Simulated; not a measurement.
**Geometry relaxation of CH$_{3}$Cl$_{2}$Si (charge −1)**

System: CH$_{3}$Cl$_{2}$Si, charge −1.
Method: B3LYP/def2-SVP, RKS.

The geometry comes from this level: PBE0-D4/def2-TZVP. Figures and captions count atoms from 1; the log counts them from 0 in places.

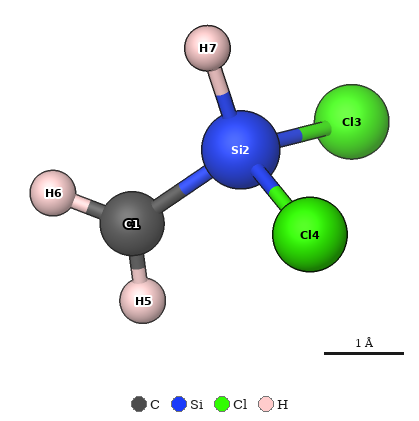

*The structure as given in the input (ball-and-stick view, seen at a tilt; atoms are numbered from 1 in the order of the input).*

The input:
```yaml
crystal:
  periodic: [false, false, false]
  atoms:
    - {symbol: C, position_ang: [-0.692700, 0.892600, 0.197500]}
    - {symbol: Si, position_ang: [0.466300, -0.499500, -0.003900]}
    - {symbol: Cl, position_ang: [1.593800, -0.235400, -1.694300]}
    - {symbol: Cl, position_ang: [-0.574000, -2.252500, -0.209200]}
    - {symbol: H, position_ang: [-1.447700, 1.127200, -0.545500]}
    - {symbol: H, position_ang: [-0.668800, 1.540600, 1.067500]}
    - {symbol: H, position_ang: [1.384500, -0.641000, 1.142000]}
basis:
  gaussian:
    orbitals: def2-SVP
total_charge: -1
hamiltonian:
  xc: {name: B3LYP}
relax: {}
```

Machine: 1 thread of Intel Xeon @ 2.90GHz (Ice Lake), 32 GiB of memory available, shared host.

Launched with:
```bash
dft run input.yaml --threads 1 --pin off --max-ram 3480MiB --events-out events.jsonl --progress --plain --runs-dir runs
```

The program's output:
```
The last accepted step is kept in runs//last_step.txt (removed where the run ends without a failure and the disk answers)
Functional definition: B3LYP
  name "B3LYP"
  parameter a0 = 0.2
  parameter ax = 0.72
  parameter ac = 0.81
  exchange = (1 - a0 - ax)*slater_x + ax*b88_x + a0*exact_x
  correlation = (1 - ac)*vwn_rpa_c + ac*lyp_c
849 factors; integrals over basis functions are off by at most 4.2e-4 eV
mean field evaluation 1: about -33994.1998 eV, gradient 5.0e1 eV
mean field evaluation 2: about -33954.7754 eV, gradient 9.4e1 eV
mean field evaluation 4: about -34000.8528 eV, gradient 7.0e0 eV
mean field evaluation 8: about -34001.0057 eV, gradient 1.6e-1 eV
mean field evaluation 16: about -34001.0057 eV, gradient 2.1e-5 eV
mean field -34001.00572995 eV, -1249.5139138662 hartree, gradient 2.1e-5 eV, S^2 0.000000; 0 other end points of the search recorded, 0 dependent functions left out
the calculation of the forces begins
reference -34001.00595486 eV, -1249.5139221315 hartree; 29, 29 occupied and 54, 54 virtual orbitals, 849 factors
relax step   1: F+E_penalty+E_count = -34001.00572995 eV  Δ(F+E_penalty+E_count) = +0.000e0 eV  max|allowed force component| = 4.250e0 eV/Å  Δτ_max = 0.0000 Å  (27 SCF iters, accepted)
these checks for a lower state are left out or cut short: starts, cluster_reference, orbital_swaps, neighbouring_geometries, increment
849 factors; integrals over basis functions are off by at most 3.9e-4 eV
mean field -34001.62081788 eV, -1249.5365179308 hartree, gradient 1.5e-5 eV, S^2 0.000000; 0 other end points of the search recorded, 0 dependent functions left out
[... from here on the field's lines of each further geometry are left out, up to the last ...]
relax step   2: F+E_penalty+E_count = -34001.62081788 eV  Δ(F+E_penalty+E_count) = -6.151e-1 eV  max|allowed force component| = 9.639e-1 eV/Å  Δτ_max = 0.1983 Å  (28 SCF iters, accepted)
relax step   3: F+E_penalty+E_count = -34001.64978800 eV  Δ(F+E_penalty+E_count) = -2.897e-2 eV  max|allowed force component| = 1.700e-1 eV/Å  Δτ_max = 0.0465 Å  (26 SCF iters, accepted)
relax step   4: F+E_penalty+E_count = -34001.65292283 eV  Δ(F+E_penalty+E_count) = -3.135e-3 eV  max|allowed force component| = 1.170e-1 eV/Å  Δτ_max = 0.0214 Å  (26 SCF iters, accepted)
relax step   5: F+E_penalty+E_count = -34001.65779168 eV  Δ(F+E_penalty+E_count) = -4.869e-3 eV  max|allowed force component| = 1.671e-1 eV/Å  Δτ_max = 0.0632 Å  (29 SCF iters, accepted)
relax step   6: F+E_penalty+E_count = -34001.66862722 eV  Δ(F+E_penalty+E_count) = -1.084e-2 eV  max|allowed force component| = 2.700e-1 eV/Å  Δτ_max = 0.2000 Å  (28 SCF iters, accepted)
relax step   7: F+E_penalty+E_count = -34001.67490741 eV  Δ(F+E_penalty+E_count) = -6.280e-3 eV  max|allowed force component| = 1.470e-1 eV/Å  Δτ_max = 0.0440 Å  (28 SCF iters, accepted)
relax step   8: F+E_penalty+E_count = -34001.67380136 eV  Δ(F+E_penalty+E_count) = +1.106e-3 eV  max|allowed force component| = 1.812e-1 eV/Å  Δτ_max = 0.0894 Å  (29 SCF iters, rejected (line search))
relax step   9: F+E_penalty+E_count = -34001.67893864 eV  Δ(F+E_penalty+E_count) = -4.031e-3 eV  max|allowed force component| = 3.781e-2 eV/Å  Δτ_max = 0.0434 Å  (25 SCF iters, accepted)
relax step  10: F+E_penalty+E_count = -34001.67902299 eV  Δ(F+E_penalty+E_count) = -8.435e-5 eV  max|allowed force component| = 1.382e-1 eV/Å  Δτ_max = 0.0404 Å  (26 SCF iters, accepted)
relax step  11: F+E_penalty+E_count = -34001.67958178 eV  Δ(F+E_penalty+E_count) = -5.588e-4 eV  max|allowed force component| = 6.292e-2 eV/Å  Δτ_max = 0.0094 Å  (24 SCF iters, accepted)
relax step  12: F+E_penalty+E_count = -34001.67975478 eV  Δ(F+E_penalty+E_count) = -1.730e-4 eV  max|allowed force component| = 1.007e-2 eV/Å  Δτ_max = 0.0111 Å  (25 SCF iters, accepted)
relax step  13: F+E_penalty+E_count = -34001.67974494 eV  Δ(F+E_penalty+E_count) = +9.833e-6 eV  max|allowed force component| = 1.490e-2 eV/Å  Δτ_max = 0.0044 Å  (23 SCF iters, rejected (line search))
the calculation of the forces begins
reference -34001.68000565 eV, -1249.5386930410 hartree; 29, 29 occupied and 54, 54 virtual orbitals, 849 factors
relax step  14: F+E_penalty+E_count = -34001.67977684 eV  Δ(F+E_penalty+E_count) = -2.207e-5 eV  max|allowed force component| = 4.516e-3 eV/Å  Δτ_max = 0.0021 Å  (20 SCF iters, accepted)
849 factors; integrals over basis functions are off by at most 3.4e-4 eV
mean field evaluation 96: about -34001.6798 eV, gradient 6.4e-5 eV
```

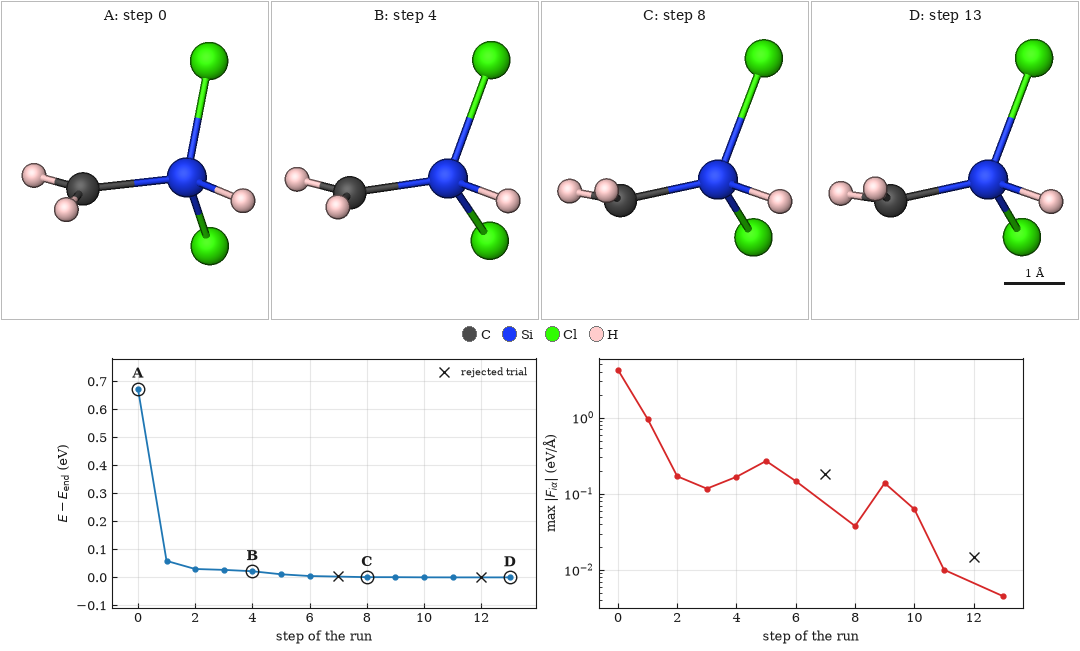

*Frames of the relaxation (ball-and-stick view, seen at a tilt) above the curves, on which the letters mark them (the first geometry is step 0 here and step 1 in the log).*

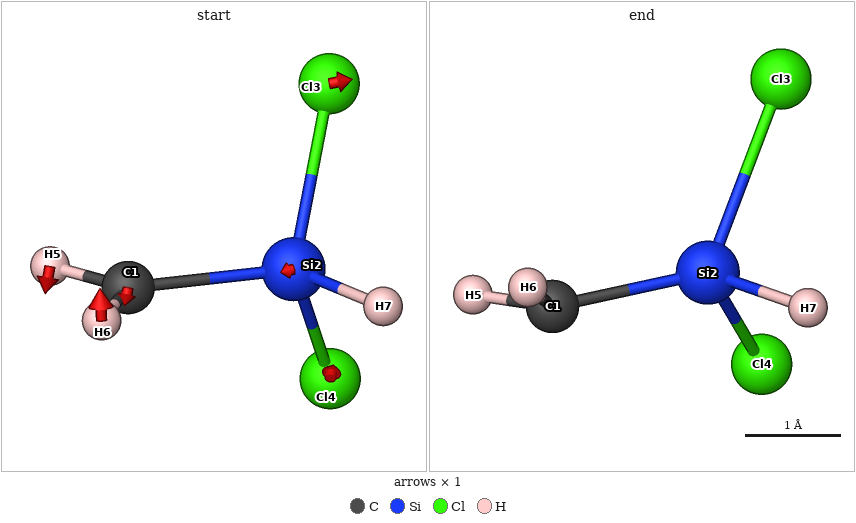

*Before (left) and after (right) the relaxation, at one scale (ball-and-stick view, seen at a tilt). The red arrows give the displacements, at true length.*

After 13 geometry steps the energy has fallen by 0.674 eV. The largest force component goes from 4.3 to 0.0045 eV/Å. The line search rejected the trial steps at points 7, 12 (counted from 0) and went back. The largest move after the best rigid fit is that of H6, 0.36 Å. Largest moves by element: H 0.36 Å, Cl 0.26 Å, C 0.20 Å, Si 0.16 Å. Among the contacts that change: Si2–Cl3 2.049 → 2.238 Å, Si2–Cl4 2.049 → 2.155 Å, C1–Si2 1.823 → 1.740 Å, Si2–H7 1.475 → 1.498 Å. Among the angles that change: C1–Si2–Cl3 110.0° → 124.9°, Cl3–Si2–Cl4 107.9° → 96.9°, Cl3–Si2–H7 108.1° → 97.7°. (Atoms are counted from 1 in the order of the input.)

```
mean field -34001.67977684 eV, -1249.5386846327 hartree, gradient 6.4e-5 eV, S^2 0.000000; 1 other end points of the search recorded, 0 dependent functions left out
the calculation of the forces begins
reference -34001.68000565 eV, -1249.5386930410 hartree; 29, 29 occupied and 54, 54 virtual orbitals, 849 factors
Total energy: -34001.68000565 eV, -1249.5386930410 hartree
Atom 0 at    -0.816280     0.852570     0.347084 Å, force     0.001753    -0.001209    -0.000887 eV/Å
Atom 1 at     0.358229    -0.391950     0.031163 Å, force    -0.004516     0.000281     0.003160 eV/Å
Atom 2 at     1.818588    -0.375682    -1.664733 Å, force     0.000470     0.000470     0.000494 eV/Å
Atom 3 at    -0.537250    -2.301206    -0.414271 Å, force     0.000262    -0.001213    -0.000658 eV/Å
Atom 4 at    -1.646491     1.041079    -0.346606 Å, force     0.001359    -0.000152     0.000046 eV/Å
Atom 5 at    -0.451295     1.753022     0.864504 Å, force     0.000359     0.000531     0.000215 eV/Å
Atom 6 at     1.335900    -0.645832     1.136960 Å, force     0.000313     0.001291    -0.002370 eV/Å
Dipole moment:     0.233459    -0.321973    -0.189465 e Å
```

Trajectory as extended XYZ (Å, eV, eV/Å), 14 frames, from step=1 to step=14:
```
7
Properties=species:S:1:pos:R:3:forces:R:3 step=1 energy=-34001.00573
C    -0.6927    0.8926    0.1975    1.4967  -1.5400   0.1402
Si    0.4663   -0.4995   -0.0039   -2.6787   4.2504   1.8912
Cl    1.5938   -0.2354   -1.6943    1.3318  -0.5489  -1.7054
Cl   -0.5740   -2.2525   -0.2092   -0.3745  -2.1030  -0.5403
H    -1.4477    1.1272   -0.5455   -0.2957   0.0481  -0.3546
H    -0.6688    1.5406    1.0675    0.0812   0.2189   0.3897
H     1.3845   -0.6410    1.1420    0.4392  -0.3255   0.1791
7
Properties=species:S:1:pos:R:3:forces:R:3 step=2 energy=-34001.62082
C    -0.7318    0.9595    0.2471    0.6590  -0.9639  -0.3096
Si    0.3866   -0.3927    0.0243   -0.6259   0.8933   0.3346
Cl    1.6575   -0.4159   -1.7461    0.1166   0.0111  -0.1523
Cl   -0.4539   -2.3748   -0.3025   -0.0789  -0.1484  -0.0165
H    -1.4828    1.1897   -0.5152   -0.0695   0.0884   0.0140
H    -0.6913    1.6088    1.1231    0.0676   0.0401   0.1290
H     1.3771   -0.6427    1.1235   -0.0688   0.0795   0.0009
7
Properties=species:S:1:pos:R:3:forces:R:3 step=3 energy=-34001.64979
C    -0.7252    0.9336    0.2451   -0.0717  -0.0598  -0.1700
Si    0.3741   -0.3813    0.0224    0.0566  -0.0212   0.1113
Cl    1.6617   -0.4066   -1.7555    0.0274  -0.0180  -0.0169
Cl   -0.4666   -2.3792   -0.3032    0.0189  -0.0083  -0.0080
H    -1.4755    1.1860   -0.5134   -0.0396   0.0913   0.0811
H    -0.6599    1.5847    1.1220    0.0312   0.0123   0.0324
H     1.3528   -0.6052    1.1366   -0.0228   0.0037  -0.0298
7
Properties=species:S:1:pos:R:3:forces:R:3 step=4 energy=-34001.65292
C    -0.7291    0.9326    0.2420   -0.0991  -0.0184  -0.1170
Si    0.3715   -0.3814    0.0215    0.0551  -0.0616   0.0445
Cl    1.6699   -0.4130   -1.7521    0.0247  -0.0041  -0.0061
Cl   -0.4593   -2.3836   -0.3093    0.0059   0.0175   0.0061
H    -1.4919    1.1929   -0.5015   -0.0096   0.0580   0.0663
H    -0.6458    1.5875    1.1159    0.0331  -0.0043   0.0181
H     1.3461   -0.6029    1.1376   -0.0101   0.0129  -0.0118
7
Properties=species:S:1:pos:R:3:forces:R:3 step=5 energy=-34001.65779
C    -0.7617    0.9082    0.2437   -0.0847   0.1671   0.0835
Si    0.3645   -0.3848    0.0115   -0.0375  -0.0957  -0.0643
Cl    1.7082   -0.4271   -1.7408   -0.0066   0.0127   0.0215
Cl   -0.4502   -2.3929   -0.3206    0.0209   0.0832   0.0064
H    -1.5365    1.2227   -0.4681    0.0736  -0.0705   0.0476
H    -0.5918    1.5902    1.0928    0.0182  -0.1031  -0.1248
H     1.3290   -0.5841    1.1356    0.0162   0.0063   0.0302
7
Properties=species:S:1:pos:R:3:forces:R:3 step=6 energy=-34001.66863
C    -0.8066    0.8659    0.2996    0.1546   0.1127   0.2700
Si    0.3576   -0.3884    0.0250    0.0559  -0.0318  -0.0173
Cl    1.7860   -0.4210   -1.6800    0.0656   0.0356  -0.0422
Cl   -0.5192   -2.3166   -0.4101    0.0025  -0.0419   0.0556
H    -1.6298    1.0879   -0.3876   -0.0143   0.0807   0.0192
H    -0.4713    1.6852    0.9646   -0.1667  -0.1080  -0.2273
H     1.3448   -0.5810    1.1425   -0.0977  -0.0472  -0.0580
7
Properties=species:S:1:pos:R:3:forces:R:3 step=7 energy=-34001.67491
C    -0.8128    0.8614    0.3106    0.0614   0.0742   0.1470
Si    0.3509   -0.3910    0.0127    0.0567  -0.0811   0.0936
Cl    1.8063   -0.3912   -1.6768   -0.0060  -0.0157  -0.0241
Cl   -0.5133   -2.3341   -0.3916    0.0230   0.0595  -0.0212
H    -1.6412    1.0938   -0.3678   -0.0067   0.0438  -0.0118
H    -0.4493    1.7012    0.9300   -0.1050  -0.0755  -0.1362
H     1.3209   -0.6081    1.1369   -0.0234  -0.0052  -0.0472
7
Properties=species:S:1:pos:R:3:forces:R:3 step=8 energy=-34001.67380 accepted=F
C    -0.8258    0.8481    0.3574    0.0078   0.0123   0.0125
Si    0.3464   -0.4014    0.0514    0.1386   0.1448  -0.1812
Cl    1.7895   -0.3504   -1.6830   -0.0332  -0.0143   0.1253
Cl   -0.5153   -2.3059   -0.4042   -0.1023  -0.1561  -0.0158
H    -1.6201    1.0526   -0.3742   -0.0125  -0.0029   0.0335
H    -0.4400    1.7511    0.8565   -0.0255  -0.0010   0.0103
H     1.3267   -0.6622    1.1503    0.0270   0.0172   0.0154
7
Properties=species:S:1:pos:R:3:forces:R:3 step=9 energy=-34001.67894
C    -0.8223    0.8512    0.3380    0.0076   0.0068   0.0023
Si    0.3527   -0.3923    0.0271    0.0250  -0.0378  -0.0104
Cl    1.8050   -0.3832   -1.6739   -0.0026   0.0085   0.0045
Cl   -0.5188   -2.3187   -0.4033   -0.0075   0.0068   0.0001
H    -1.6343    1.0768   -0.3654   -0.0042  -0.0104   0.0037
H    -0.4508    1.7253    0.8939   -0.0116   0.0279   0.0012
H     1.3299   -0.6272    1.1377   -0.0067  -0.0018  -0.0015
7
Properties=species:S:1:pos:R:3:forces:R:3 step=10 energy=-34001.67902
C    -0.8194    0.8541    0.3525    0.0993  -0.1382  -0.0486
Si    0.3584   -0.3940    0.0310   -0.1014   0.1071   0.0417
Cl    1.8157   -0.3745   -1.6657    0.0010  -0.0042  -0.0025
Cl   -0.5386   -2.3047   -0.4155    0.0163   0.0300   0.0096
H    -1.6411    1.0390   -0.3528   -0.0037   0.0294   0.0205
H    -0.4505    1.7549    0.8674   -0.0141  -0.0051  -0.0177
H     1.3367   -0.6428    1.1373    0.0026  -0.0189  -0.0029
7
Properties=species:S:1:pos:R:3:forces:R:3 step=11 energy=-34001.67958
C    -0.8204    0.8505    0.3480    0.0629   0.0411   0.0353
Si    0.3566   -0.3929    0.0310   -0.0186   0.0179   0.0017
Cl    1.8140   -0.3751   -1.6672    0.0023   0.0021   0.0038
Cl   -0.5322   -2.3055   -0.4122   -0.0049  -0.0072  -0.0004
H    -1.6423    1.0484   -0.3526   -0.0097   0.0046  -0.0011
H    -0.4476    1.7489    0.8690   -0.0360  -0.0567  -0.0382
H     1.3334   -0.6423    1.1382    0.0039  -0.0017  -0.0012
7
Properties=species:S:1:pos:R:3:forces:R:3 step=12 energy=-34001.67975
C    -0.8156    0.8527    0.3467   -0.0094   0.0012  -0.0011
Si    0.3575   -0.3932    0.0311    0.0022   0.0094   0.0101
Cl    1.8181   -0.3746   -1.6637    0.0041  -0.0028  -0.0045
Cl   -0.5367   -2.3029   -0.4151    0.0001   0.0038   0.0022
H    -1.6472    1.0418   -0.3452    0.0030  -0.0044  -0.0021
H    -0.4501    1.7537    0.8629    0.0038  -0.0047   0.0025
H     1.3355   -0.6455    1.1374   -0.0037  -0.0025  -0.0070
7
Properties=species:S:1:pos:R:3:forces:R:3 step=13 energy=-34001.67975 accepted=F
C    -0.8159    0.8532    0.3464   -0.0061  -0.0054  -0.0032
Si    0.3575   -0.3922    0.0313    0.0149   0.0028  -0.0115
Cl    1.8208   -0.3769   -1.6654   -0.0142   0.0000   0.0125
Cl   -0.5377   -2.3014   -0.4138    0.0003   0.0002  -0.0015
H    -1.6470    1.0417   -0.3463    0.0020  -0.0019   0.0004
H    -0.4529    1.7528    0.8661    0.0056   0.0039   0.0015
H     1.3366   -0.6453    1.1358   -0.0025   0.0003   0.0018
7
Properties=species:S:1:pos:R:3:forces:R:3 step=14 energy=-34001.67978
C    -0.8163    0.8526    0.3471    0.0018  -0.0012  -0.0009
Si    0.3582   -0.3920    0.0312   -0.0045   0.0003   0.0032
Cl    1.8186   -0.3757   -1.6647    0.0005   0.0005   0.0005
Cl   -0.5373   -2.3012   -0.4143    0.0003  -0.0012  -0.0007
H    -1.6465    1.0411   -0.3466    0.0014  -0.0002   0.0000
H    -0.4513    1.7530    0.8645    0.0004   0.0005   0.0002
H     1.3359   -0.6458    1.1370    0.0003   0.0013  -0.0024
```

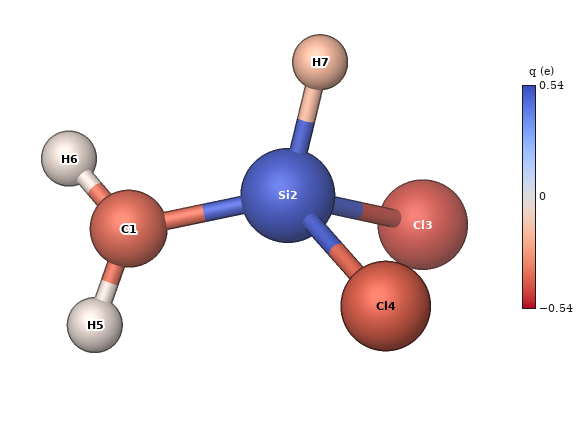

*Mulliken charges, as the colour of each atom (ball-and-stick view, seen at a tilt; atoms are numbered from 1 in the order of the input).*

By element: C −0.39, Si +0.51, Cl −0.45 to −0.40 and H −0.18 to −0.04 e.

Summary:

| quantity | value |
| --- | --- |
| outcome | converged |
| total energy | −1249.538693 hartree |
| basis functions | 83 |
| largest force | 0.006 eV/Å |
| SCF solution under orbital rotations | stable |
| wall time | 40 s |
| peak memory | 0.18 GiB |
